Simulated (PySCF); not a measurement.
**NMR shielding calculation of C7H13Cl3**

System: C7H13Cl3.
Method: GIAO PBE0/def2-SVP NMR shielding, non-relativistic, gas phase (PySCF 2.14.0).

The geometry comes from this level: GFN1-xTB. Figures and captions count atoms from 1; the log counts them from 0 in places.

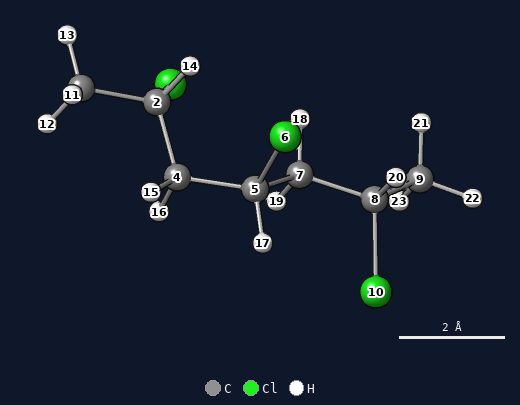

Fig. 1: The input geometry (ball-and-stick view, seen at a tilt; atoms are numbered from 1 in the order of the input).

**Input file**
```
{"job": {"xc": "PBE0", "basis": "def2-SVP", "kind": "nmr", "pop": false}, "charge": 0, "multiplicity": 1}
C      3.546146    -0.039595     0.603422
C      2.056790     0.240757     0.475215
Cl     1.333170     0.219149     2.113408
C      1.368227    -0.783567    -0.427821
C      0.044674    -0.319604    -1.035036
Cl     0.326582     1.139250    -2.036103
C     -1.049986    -0.032318    -0.011979
C     -2.407749     0.188479    -0.673265
C     -3.466365     0.593594     0.339053
Cl    -2.926316    -1.315773    -1.494754
H      4.024252     0.043623    -0.373276
H      3.713852    -1.042576     0.995281
H      4.003212     0.680872     1.280521
H      1.903733     1.248597     0.076066
H      2.044956    -1.017660    -1.255599
H      1.195574    -1.708199     0.130588
H     -0.306340    -1.098389    -1.720364
H     -0.793812     0.860495     0.563852
H     -1.115226    -0.874322     0.683329
H     -2.318886     0.955326    -1.449408
H     -3.183319     1.535006     0.811407
H     -4.426696     0.723951    -0.157966
H     -3.571223    -0.170111     1.109426
```

The first line tells a small driver script what to run in PySCF; the rest is the geometry in Å.

Hardware: 1 CPU thread, shared host.

Command:
```bash
OMP_NUM_THREADS=1 python <driver script> task.json out
```

**Log**
```
coarse grid: 20536 points
cycle   1  E = -1653.5505746093  dE =  8.693e-01  |g| = 4.401e-01  |ddm| = 4.786e+00
cycle   2  E = -1653.5506410500  dE = -6.644e-05  |g| = 4.660e-01  |ddm| = 1.100e+00
cycle   3  E = -1653.6025786456  dE = -5.194e-02  |g| = 6.683e-02  |ddm| = 5.636e-01
cycle   4  E = -1653.6035729270  dE = -9.943e-04  |g| = 2.596e-02  |ddm| = 1.094e-01
cycle   5  E = -1653.6037386525  dE = -1.657e-04  |g| = 6.744e-03  |ddm| = 3.876e-02
cycle   6  E = -1653.6037505525  dE = -1.190e-05  |g| = 8.025e-04  |ddm| = 1.103e-02
cycle   7  E = -1653.6037506998  dE = -1.472e-07  |g| = 2.916e-04  |ddm| = 1.509e-03
final grid: 183536 points
cycle   8  E = -1653.7812877100  dE = -6.050e-05  |g| = 8.851e-03  |ddm| = 5.244e-02
cycle   9  E = -1653.7812822040  dE =  5.506e-06  |g| = 9.995e-03  |ddm| = 2.103e-02
cycle  10  E = -1653.7813081924  dE = -2.599e-05  |g| = 1.392e-03  |ddm| = 1.190e-02
cycle  11  E = -1653.7813086948  dE = -5.024e-07  |g| = 1.939e-04  |ddm| = 2.305e-03
cycle  12  E = -1653.7813087029  dE = -8.110e-09  |g| = 6.995e-05  |ddm| = 2.624e-04
cycle  13  E = -1653.7813087041  dE = -1.180e-09  |g| = 1.470e-05  |ddm| = 1.007e-04
cycle  14  E = -1653.7813087042  dE = -5.139e-11  |g| = 5.387e-06  |ddm| = 2.366e-05
```

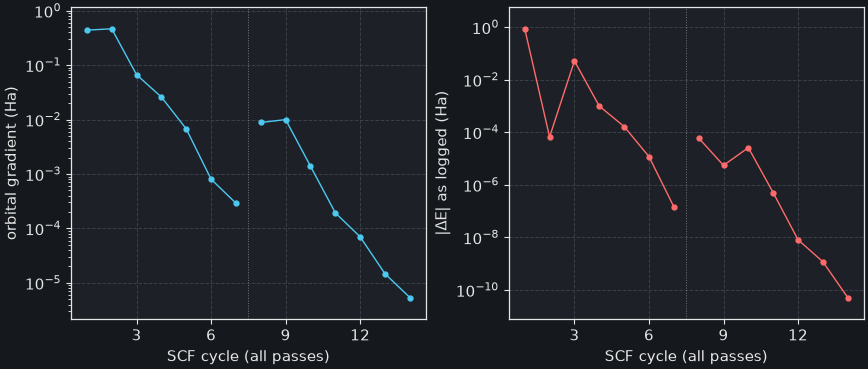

Fig. 2: Convergence of the self-consistent field: orbital gradient and size of the energy change against the SCF cycle. The dotted line marks the change from a coarse to the final integration grid. The first 7 cycles use a coarse grid, the final grid takes over at cycle 8, and the field converges after 14 cycles in all.

```
converged SCF energy = -1653.7813087042

GIAO shielding tensors (ppm)
atom      isotropic    diamagn.    paramagn.     s11        s22        s33       span
  0 C      168.158     242.465     -74.307    143.511    167.457    193.505     49.995
  1 C      142.230     245.768    -103.539    110.612    139.004    177.073     66.461
  2 Cl     811.399    1148.739    -337.339    670.703    724.712   1038.782    368.079
  3 C      146.939     247.374    -100.435    138.229    144.771    157.816     19.587
  4 C      133.510     248.764    -115.254    101.023    134.217    165.289     64.265
  5 Cl     868.130    1148.833    -280.703    709.807    807.612   1086.972    377.165
  6 C      144.925     248.544    -103.618    132.933    143.981    157.862     24.928
  7 C      137.769     245.817    -108.048    103.745    137.190    172.371     68.626
  8 C      169.464     242.621     -73.157    149.017    165.583    193.793     44.777
  9 Cl     849.721    1146.462    -296.741    715.858    750.485   1082.820    366.963
 10 H       30.635      27.814       2.821     25.503     28.506     37.897     12.395
 11 H       30.308      28.324       1.984     26.882     28.337     35.705      8.823
 12 H       30.249      27.378       2.871     25.533     28.082     37.131     11.598
 13 H       27.251      32.697      -5.446     22.869     26.854     32.029      9.159
 14 H       29.699      32.278      -2.579     24.001     30.645     34.451     10.450
 15 H       29.827      32.786      -2.958     26.428     29.600     33.455      7.026
 16 H       27.205      31.973      -4.767     22.899     26.295     32.422      9.523
 17 H       29.231      35.057      -5.826     23.101     29.574     35.020     11.919
 18 H       29.932      34.186      -4.253     24.185     32.619     32.993      8.808
 19 H       27.605      31.326      -3.721     23.600     27.539     31.675      8.075
 20 H       30.531      29.198       1.333     25.447     28.810     37.334     11.888
 21 H       30.101      26.125       3.976     25.232     27.835     37.236     12.004
 22 H       30.335      28.969       1.366     27.061     28.491     35.453      8.392
```

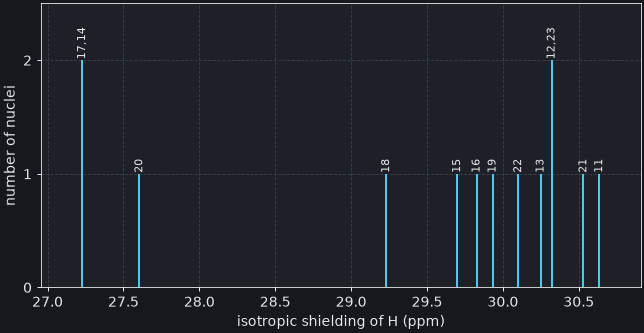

Fig. 3: Isotropic shieldings of the hydrogen nuclei in this fixed geometry, labelled by atom number; shielding grows to the right, so chemical shift grows to the left. The least shielded is H17 (27.2 ppm), the most shielded H11 (30.6 ppm).

**Summary**

```tsv
quantity	value
outcome	converged
total energy	−1653.781309 hartree
HOMO	−8.03 eV
LUMO	1.26 eV
dipole moment	1.18 D
isotropic shielding, C	133.5 to 169.5 ppm
isotropic shielding, Cl	811.4 to 868.1 ppm
isotropic shielding, H	27.2 to 30.6 ppm
wall time	80 s
peak memory	1.4 GiB
```

Hardware used: one thread of Intel Xeon Platinum 8259CL. The machine was shared with other jobs.
